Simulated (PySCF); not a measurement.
**NMR shielding calculation, with input and output: C5H4F2**

The run: NMR shielding calculation of C5H4F2. Method and program: GIAO CAM-B3LYP/pcseg-1 NMR shielding, non-relativistic, gas phase (PySCF 2.14.0).

The geometry comes from this level: GFN2-xTB. It belongs to a series of runs on one base structure; here: CAM-B3LYP/pcseg-1; aux def2-universal-jkfit. Figures and captions count atoms from 1; the log counts them from 0 in places.

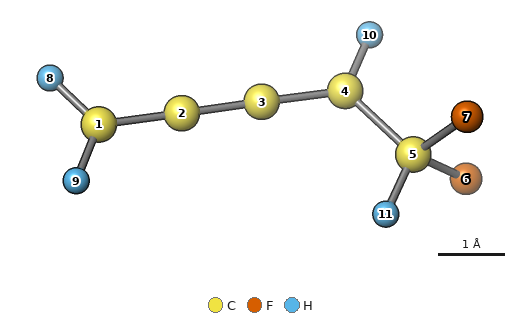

**Figure 1.** The structure (ball-and-stick view, seen at a tilt; atoms are numbered from 1 in the order of the input).

## Results in brief

| quantity | value |
| --- | --- |
| outcome | converged |
| total energy | −392.291759 hartree |
| HOMO | −8.84 eV |
| LUMO | −1.10 eV |
| dipole moment | 3.01 D |
| isotropic shielding, C | 12.5 to 91.9 ppm |
| isotropic shielding, F | 303.1 to 309.0 ppm |
| isotropic shielding, H | 25.6 to 26.0 ppm |
| hardware | 1 CPU thread, shared host |
| wall time | 18 s |
| peak memory | 0.6 GiB |

Settings chosen away from the usual ones: CAM-B3LYP/pcseg-1; aux def2-universal-jkfit.

## Input file
```
{"job": {"kind": "nmr", "xc": "CAM-B3LYP", "basis": "pcseg-1", "pop": true, "scf": {"aux": "def2-universal-jkfit"}}, "charge": 0, "multiplicity": 1}
C      2.614464     1.007233    -0.445167
C      1.431169     0.630542    -0.040377
C      0.290384     0.276324     0.355802
C     -0.903668    -0.098655     0.745544
C     -1.818267    -0.900432    -0.127620
F     -2.283915    -1.992537     0.534309
F     -2.924074    -0.178348    -0.461398
H      3.263677     1.597620     0.180639
H      2.982967     0.738990    -1.422201
H     -1.300145     0.164334     1.716108
H     -1.347168    -1.242401    -1.061603
```

The first line tells a small driver script what to run in PySCF; the rest is the geometry in Å.

Launched with:
```bash
OMP_NUM_THREADS=1 python <driver script> task.json out
```

## The program's output
```
final grid: 100736 points
cycle   1  E = -392.1994873844  dE =  1.209e+00  |g| = 6.835e-01  |ddm| = 4.130e+00
cycle   2  E = -392.1701399916  dE =  2.935e-02  |g| = 8.571e-01  |ddm| = 1.183e+00
cycle   3  E = -392.2908811333  dE = -1.207e-01  |g| = 5.779e-02  |ddm| = 6.071e-01
cycle   4  E = -392.2913782310  dE = -4.971e-04  |g| = 3.712e-02  |ddm| = 9.540e-02
cycle   5  E = -392.2917250543  dE = -3.468e-04  |g| = 1.083e-02  |ddm| = 4.258e-02
cycle   6  E = -392.2917564809  dE = -3.143e-05  |g| = 2.515e-03  |ddm| = 1.278e-02
cycle   7  E = -392.2917584054  dE = -1.924e-06  |g| = 4.552e-04  |ddm| = 3.066e-03
cycle   8  E = -392.2917584736  dE = -6.818e-08  |g| = 3.255e-04  |ddm| = 1.022e-03
cycle   9  E = -392.2917585032  dE = -2.965e-08  |g| = 4.966e-05  |ddm| = 3.608e-04
cycle  10  E = -392.2917585041  dE = -9.069e-10  |g| = 1.058e-05  |ddm| = 8.113e-05
converged SCF energy = -392.2917585041

GIAO shielding tensors (ppm)
atom      isotropic    diamagn.    paramagn.     s11        s22        s33       span
  0 C       91.886     265.802    -173.916     17.815     70.606    187.237    169.422
  1 C       14.169     259.861    -245.693    -12.175     22.924     31.757     43.932
  2 C       12.527     258.763    -246.236     -4.752     -0.533     42.865     47.616
  3 C       82.664     260.451    -177.786     21.127     67.039    159.827    138.700
  4 C       72.300     245.449    -173.148     55.774     75.569     85.559     29.785
  5 F      309.001     470.977    -161.976    206.572    341.335    379.095    172.523
  6 F      303.093     471.695    -168.603    194.720    336.718    377.840    183.120
  7 H       26.027      28.463      -2.436     24.632     25.098     28.352      3.720
  8 H       26.026      31.345      -5.319     24.624     25.041     28.414      3.790
  9 H       25.863      29.852      -3.989     24.128     25.996     27.466      3.338
 10 H       25.592      29.765      -4.173     24.135     24.372     28.270      4.134
```

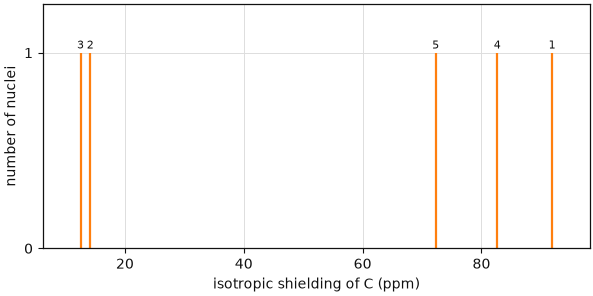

**Figure 2.** Isotropic shieldings of the carbon nuclei in this fixed geometry, labelled by atom number; shielding grows to the right, so chemical shift grows to the left. The least shielded is C3 (12.5 ppm), the most shielded C1 (91.9 ppm).

Hardware used: one thread of Arm Neoverse N1. The machine was shared with other jobs.
